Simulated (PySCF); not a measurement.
**C₆MoO₆ (Mo(CO)6): density, localisation and related maps**

```yaml
atoms:
  - { symbol: Mo, position_ang: [0.0035, -0.0040, 0.0018] }
  - { symbol: C, position_ang: [-0.0179, -0.0152, 2.0545] }
  - { symbol: O, position_ang: [-0.0327, -0.0209, 3.1956] }
  - { symbol: C, position_ang: [0.0210, 0.0091, -2.0508] }
  - { symbol: O, position_ang: [0.0292, 0.0176, -3.1920] }
  - { symbol: C, position_ang: [2.0564, -0.0008, 0.0206] }
  - { symbol: O, position_ang: [3.1977, 0.0005, 0.0309] }
  - { symbol: C, position_ang: [-2.0489, -0.0088, -0.0194] }
  - { symbol: O, position_ang: [-3.1901, -0.0126, -0.0330] }
  - { symbol: C, position_ang: [0.0004, 2.0486, 0.0135] }
  - { symbol: O, position_ang: [-0.0026, 3.1898, 0.0205] }
  - { symbol: C, position_ang: [0.0065, -2.0571, -0.0079] }
  - { symbol: O, position_ang: [0.0080, -3.1982, -0.0122] }
```

Geometry: PBE0-D3(BJ)/def2-SVP.

The calculation used PySCF 2.14.0, PBE0/pcJ-1 Mo:dyall-v2z, SCF density, gas phase, X2C.

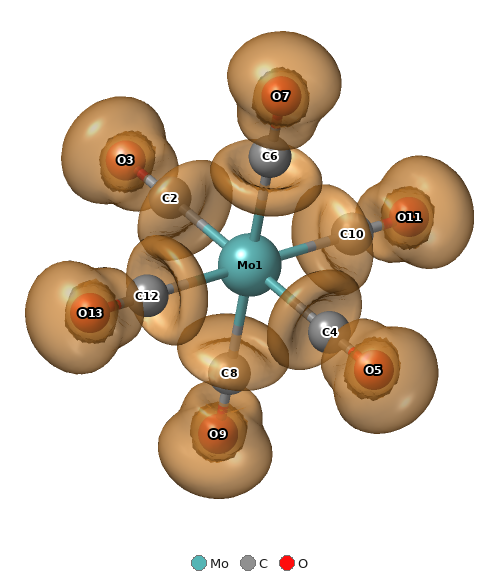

Figure 1. Isosurface of the electron localisation function at 0.75 (orange), seen across its widest extent. Only the valence region is drawn (cores and ρ < 0.01 e/Å³ removed).

What do the ELF domains correspond to?

At this value the surface marks out six lobes of the valence shell of C pointing towards Mo (polar bonds) and six regions on O in which the atom's valence shell and bonds are merged.


C–O (1.14 Å): the ELF peaks at about 0.85 between the atoms: a multiple bond. C–Mo (2.05 Å): the ELF peaks at about 0.95 in the valence shell of C, 0.6 Å from its nucleus, and is about 0.20 at the midpoint.

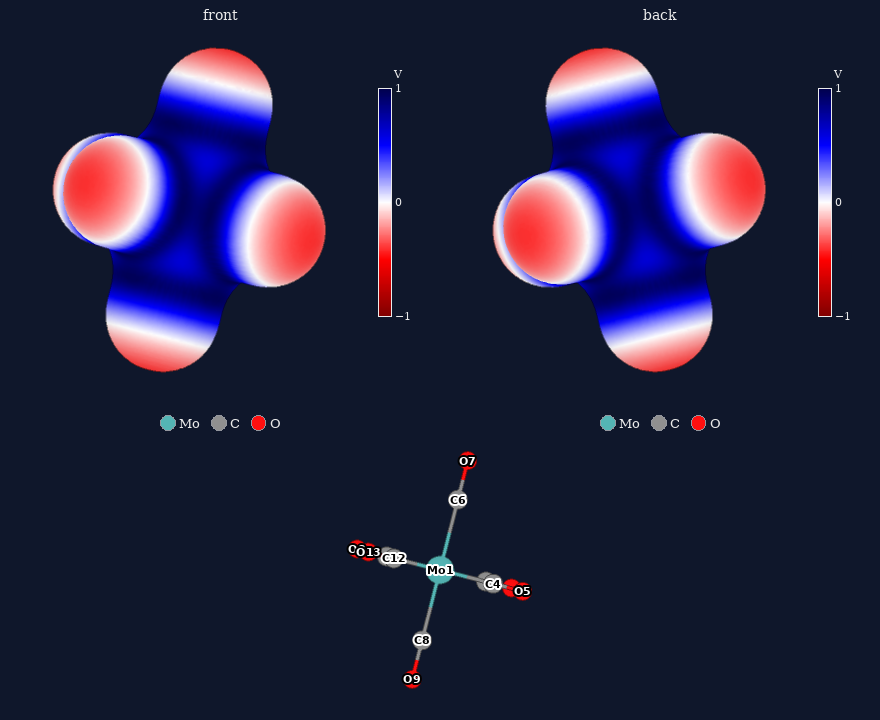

Figure 2. The electrostatic potential painted on the density surface at 0.002 e/bohr³, seen from the front and from behind; the colour scale runs from red (negative) to blue (positive). The bare structure is drawn below in the same view.

Describe the electrostatic potential map.

The most negative region (about −0.4 V) lies over the O atoms, the most positive (about +1.0 V) over the C atoms.

The PBE0/pcJ-1 Mo:dyall-v2z NMR shielding run behind this (13 atoms in its input) took 9.8 min of wall time on one thread of Arm Neoverse V1, with a peak memory of 2.5 GiB. The host was shared with other jobs, which can slow a run.
